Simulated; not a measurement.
Run report: Be$_{3}$Sb, single-point calculation

Be$_{3}$Sb (Fm-3m, 4 atoms in the cell), computed with DFT, PBE, plane waves, PAW, no spin polarisation.

The structure was made by swapping elements on the sites of another compound; it need not be a known phase.

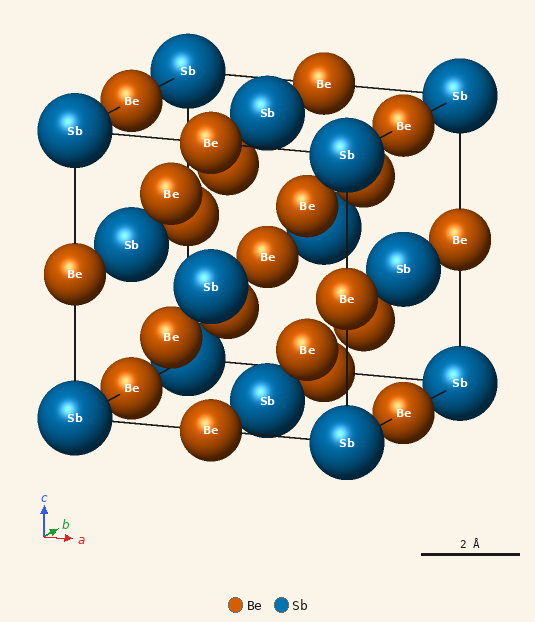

Fig. 1: The input geometry (spheres-only view of the cell 4 times as large as that of the calculation, set on its symmetry axes, seen slightly off an axis).

### Input
```yaml
crystal:
  lattice:
    - [0.0, 3.0110314451, 3.0110314451]
    - [3.0110314451, 0.0, 3.0110314451]
    - [3.0110314451, 3.0110314451, 0.0]
  atoms:
    - { symbol: Be, position: [0.5, 0.5, 0.5] }
    - { symbol: Be, position: [0.25, 0.25, 0.25] }
    - { symbol: Be, position: [0.75, 0.75, 0.75] }
    - { symbol: Sb, position: [0.0, 0.0, 0.0] }
basis:
  ecutwfc: 420
kpoints:
  mp_grid: { grid: [18, 18, 18] }
hamiltonian:
  xc: pbe
scf:
  occupations: { method: gaussian, width: 0.1 }
output:
  forces: true
  eigenvalues: true
  stress: true
```

Hardware: 1 thread of Arm Neoverse V2, 112 GiB of memory available, shared host.

Launch command:
```bash
dft run input.yaml --threads 1 --pin off --max-ram 2560MiB --backend cpu --events-out ev --progress --plain --runs-dir out
```

### Output
```
Engine: dft, aarch64-unknown-linux-gnu
Pseudopotentials: kind: paw
Pseudopotential: Be, paw, valence charge 2, recommended cutoff 420 eV (normal), Be.paw
Pseudopotential: Sb, paw, valence charge 15, recommended cutoff 420 eV (normal), Sb.paw
Functional definition: PBE
  parameter kappa = 0.804
  parameter beta = 0.06672455060314922
  exchange = pbe_x(kappa = kappa, mu = beta*pi^2/3)
  correlation = pbe_c(beta = beta)
Crystal: 4 atoms, lattice volume = 54.598 Å³
Basis set: ecut = 420 eV, 1067 PW (Γ), exchange–correlation on 60×60×60 points (8 copies of the dense FFT grid, shifted against one another)
Bands: 15, of which v1, the nominal top of the filled ones, is band 11 counted from 1 (10 counted from 0)
Symmetry: 48 space group operations
Space group: Fm-3m (ITA 225), of the structure as read, at distance tolerance 3.8e-5 Å
k-points: 195 of 5832
Non-local potential: Be, projectors of the file, l = 0: 2, l = 1: 2, l = 2: 1
Non-local potential: Sb, projectors of the file, l = 0: 2, l = 1: 2, l = 2: 2, l = 3: 2
PAW form: soft (Blöchl's): semilocal exchange-correlation on the pseudo side does not see the compensation charge
PAW one-centre angular grid: Be, 110 points (default); XC on 64 Gauss nodes
PAW one-centre angular grid: Sb, 590 points (default); XC on 64 Gauss nodes
Initial density: superposition of atomic densities (neutral atoms: chi_scale 0, normalization atom), corrected by the library's trained network
Initial wavefunctions: pseudopotential atomic-orbital guess
Functional: x = pbe(κ = 0.804, μ = 0.2195149727645171), c = pbe(β = 0.06672455060314922)
SCF iter   1: F=—  HF=-6759.413266 eV  |F-HF|=—  |Δ(HF+E_count)|=         —  Δρ=1.47e-3  dr2=1.20e-3  ethr=1.77e-3  ⟨swp⟩=5.1  Hψ=15300  notcnv=0
preconditioner: auto → Kerker (q_TF=auto, 2.327 Å⁻¹)  [metal: Δε(μ)=0.009 eV  Ē_g=7.903 eV  σ=0.100 eV  W_gap=0.05  n_scr=14 (ndim 8)  ℏωp=16.7 eV  f_vac=0.000  D(μ)=1.46/eV (n_scr^D=14)]
SCF iter   2: F=—  HF=-6759.412419 eV  |F-HF|=—  |Δ(HF+E_count)|=   8.47e-4  Δρ=8.27e-4  dr2=4.28e-4  ethr=5.70e-6  ⟨swp⟩=2.8  Hψ=6560  notcnv=0
SCF iter   3: F=—  HF=-6759.412425 eV  |F-HF|=—  |Δ(HF+E_count)|=   6.27e-6  Δρ=2.20e-4  dr2=1.80e-5  ethr=2.04e-6  ⟨swp⟩=2.1  Hψ=3898  notcnv=0
SCF iter   4: F=—  HF=-6759.412416 eV  |F-HF|=—  |Δ(HF+E_count)|=   9.25e-6  Δρ=8.59e-5  dr2=3.23e-6  ethr=8.57e-8  ⟨swp⟩=2.5  Hψ=4757  notcnv=0
iter 5 did not close the SCF: its close was put off for the readings that it lacked (scf_convergence_deferred on its scf_iter line)
SCF iter   5: F=-6759.412414 eV  HF=-6759.412414 eV  |F-HF|=3.93e-8  |Δ(HF+E_count)|=   1.84e-6  Δρ=1.21e-5  dr2=5.06e-8  ethr=1.54e-8  ⟨swp⟩=2.0  Hψ=4859  notcnv=0
SCF iter   6: F=-6759.412414 eV  HF=-6759.412414 eV  |F-HF|=1.54e-9  |Δ(HF+E_count)|=   2.72e-8  Δρ=2.58e-6  dr2=2.40e-9  ethr=2.41e-10  ⟨swp⟩=3.5  Hψ=10644  notcnv=0
SCF 1 converged in 6 iterations: F = -6759.412414 eV  dr2 = 2.40e-9
  greatest PAW one-centre occupation: 0.996 electrons in one spin orbital (limit 2), on the Sb atom at site 3 (counted from 0), in its partial waves of l = 2
```

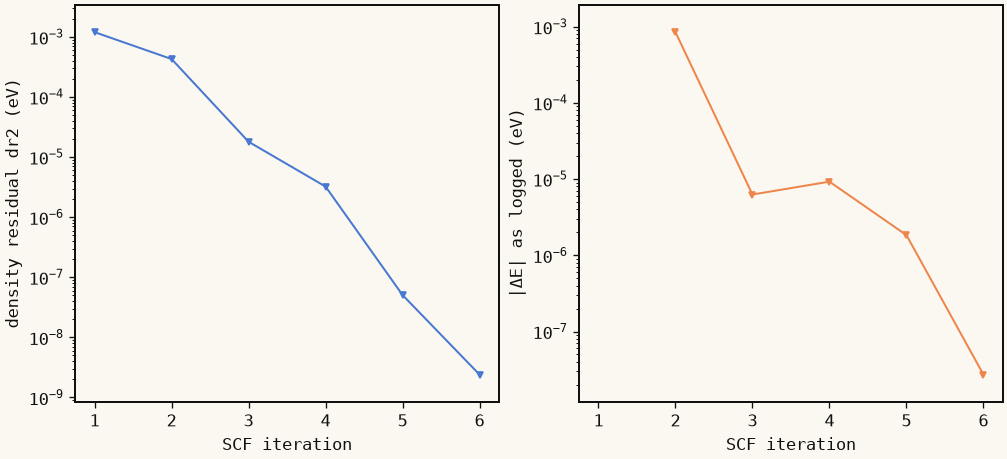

Fig. 2: Convergence of the self-consistent field: density residual dr2 and size of the energy change against the SCF iteration. The residual falls at every step.

```
SCF converged after 6 iterations
Free energy (F): -6759.412414 eV
Harris-Foulkes:  -6759.412414 eV  (|F-HF|=1.54e-9)
Internal energy: -6759.405072 eV  (E = F + TS)
E sigma→0 (E₀):  -6759.408743 eV
Entropy (-TS):   -0.007342 eV (-1.836 meV/atom)
Fermi energy:    9.705643 eV
--- Per-component energies (eV) ---
  E_band       = -148.017773
  E_kinetic    = 261.191615
  E_local      = -1729.060715  (includes V_loc(G=0)·N_el)
  E_nonlocal   = 377.356232
  E_hartree    = 799.006665
  E_xc         = -194.892615
  E_vxc        = -155.140724  (∫ρ·V_xc dr)
  E_paw        = -4754.893165  (= ΣΔE_a)
  E_vpaw       = -500.378734  (= ΣTr[D̂ρ^β])
  E_aug_tail   = -0.000003  (compensation charges beyond the density's cutoff)
  E_ewald      = -1518.113087
  E_smearing   = -0.007342  (= −TS)
  E_closure    = -0.000000  (closes the sum)
  Σ components = -6759.412414   (vs F -6759.412414, Δ=0.00e0)
--- Forces (eV/Å), atoms counted from 1 ---
  atom   1  Be     0.00000000    -0.00000000     0.00000000
  atom   2  Be    -0.00000000     0.00000000    -0.00000000
  atom   3  Be    -0.00000000    -0.00000000    -0.00000000
  atom   4  Sb    -0.00000000     0.00000000    -0.00000000
  max |Σ_I F_I| component: 2.78e-17 eV/Å
--- Stress (GPa, compression-positive) ---
       -0.142224       0.000000       0.000000
        0.000000      -0.142224       0.000000
       -0.000000       0.000000      -0.142224
  P = ⅓ Tr σ = -0.1422 GPa (-1.422 kbar)
--- Band table (eV; the first three rows and the last of 195) ---
  k-point 0: bands = ["-19.8447", "-19.8447", "-19.8447", "-19.8149", "-19.8149", "-3.0592", "8.1280", "8.1280", "8.1280", "9.3302", "9.4855", "9.4855", "9.4855", "11.3846", "11.3846"]
  k-point 1: bands = ["-19.8446", "-19.8445", "-19.8445", "-19.8149", "-19.8149", "-3.0286", "7.4645", "8.0175", "8.0175", "9.3668", "9.6430", "9.6430", "10.0803", "11.2810", "11.2810"]
  k-point 2: bands = ["-19.8444", "-19.8441", "-19.8441", "-19.8149", "-19.8149", "-2.9371", "6.4473", "7.7869", "7.7869", "9.2901", "9.9703", "9.9703", "10.9955", "11.0682", "11.0682"]
  k-point 194: bands = ["-19.8421", "-19.8402", "-19.8355", "-19.8167", "-19.8131", "-0.6945", "2.9524", "3.3029", "3.5703", "9.5739", "10.6037", "10.8982", "11.6352", "15.6472", "15.8871"]
```

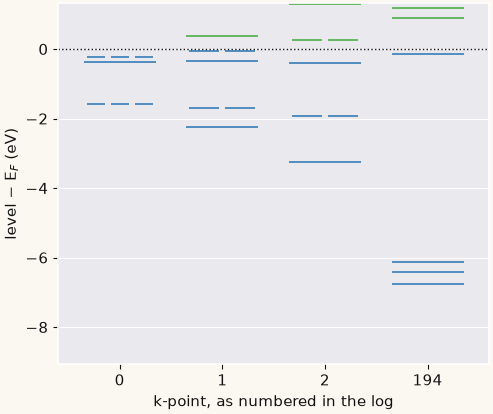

Fig. 3: Kohn–Sham levels near the Fermi level (dotted) at the few k-points that the log prints; levels within 0.02 eV of each other stand side by side. The system is metallic on the full mesh.

### Summary

```tsv
quantity	value
outcome	converged
space group (tolerance 0.01 Å)	Fm-3m (225)
electrons treated	21
free energy	−6759.4124 eV
Fermi energy	9.706 eV
gap on the k-point mesh	none (metallic)
pressure	−0.14 GPa
largest force (length of the vector)	under 0.001 eV/Å
wall time	7 s
peak memory	0.41 GiB
```

Settings chosen away from the usual ones: kpoints.mp_grid.grid set to [18, 18, 18] (from [14, 14, 14]).
